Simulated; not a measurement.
CHFSSn

```xyz
5

C     0.1818   -0.6760    0.2688
F     0.5710   -0.1557    1.4790
S     0.1629    0.5313   -1.0913
Sn    1.8221   -1.2683   -1.1472
H    -0.7600   -1.2284    0.3891
```

Geometry: B3LYP-D3(BJ)/def2-SVP; core potentials replace the inner electrons of Sn.

All numbers below come from an electronic-structure code, isolated molecule in a Gaussian basis; Kohn-Sham density functional theory, functional PBE0.

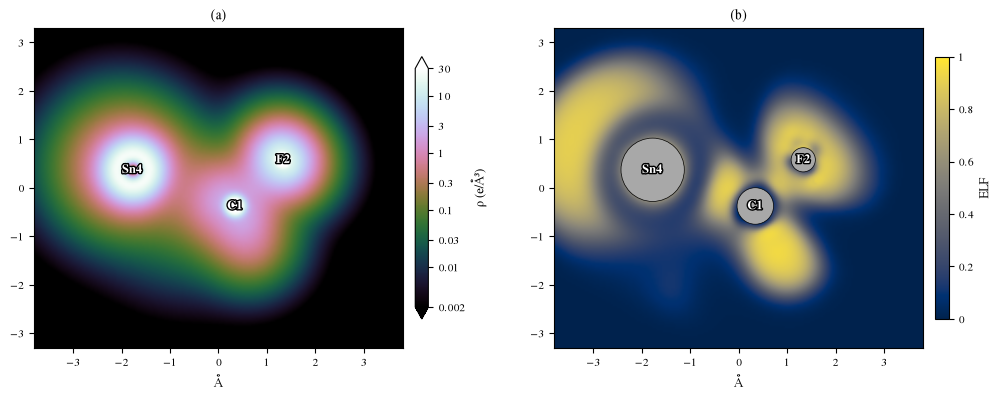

Figure 1. (a) electron density; (b) electron localisation function on the plane of atoms F2, C1 and Sn4. Grey discs cover the atomic cores in the ELF map.

Q: What does the map show?

A:
- The plane passes through C, F and Sn nuclei.
- C–F (1.37 Å): ρ at the midpoint is about 2.1 e/Å³, with its minimum of 1.7 e/Å³ about 0.5 Å from C; the ELF peaks at about 0.85 between the atoms: a polar covalent bond.
- C–Sn (2.25 Å): ρ at the midpoint is about 0.58 e/Å³; the ELF peaks at about 0.90 in the valence shell of C, 0.7 Å from its nucleus, and drops to about 0.20 between the two atoms.
- The ELF also peaks beside F2, away from the bonds: lone-pair regions.

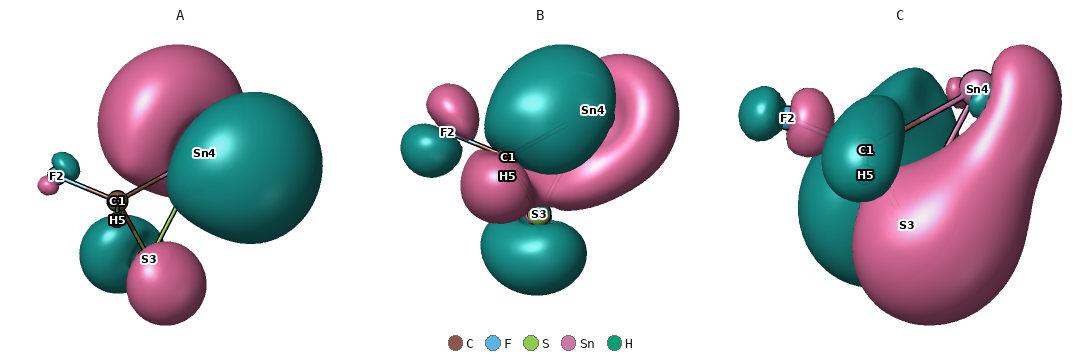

Figure 2. Three frontier orbitals at ±0.08 Å⁻³ᐟ² (teal and pink are the two phases), in no order.

Q: Order the three orbitals by energy and name them.

A: C is the HOMO−1 (−7.52 eV). It lies mainly on S3 (about 75 %), Sn4 (about 15 %) and C1 (about 5 %); largely a lone pair of S3. B is the HOMO (−6.46 eV). It lies mainly on Sn4 (about 35 %), C1 (about 30 %), S3 (about 20 %) and F2 (about 10 %). A is the LUMO (−2.90 eV). Its weight (Hirshfeld) is mainly on Sn4 (about 85 %) and S3 (about 15 %).

Q: What is the HOMO–LUMO gap?

A: 3.56 eV between the orbital energies.

The run behind this (5 atoms in its input) needed 13 s of wall time on one thread of Arm Neoverse V1. Command: `dft run input.yaml --threads 1 --pin off --max-ram 2610MiB --events-out events.jsonl --progress --plain --runs-dir runs`. The host was shared with other jobs. The program was a development build.
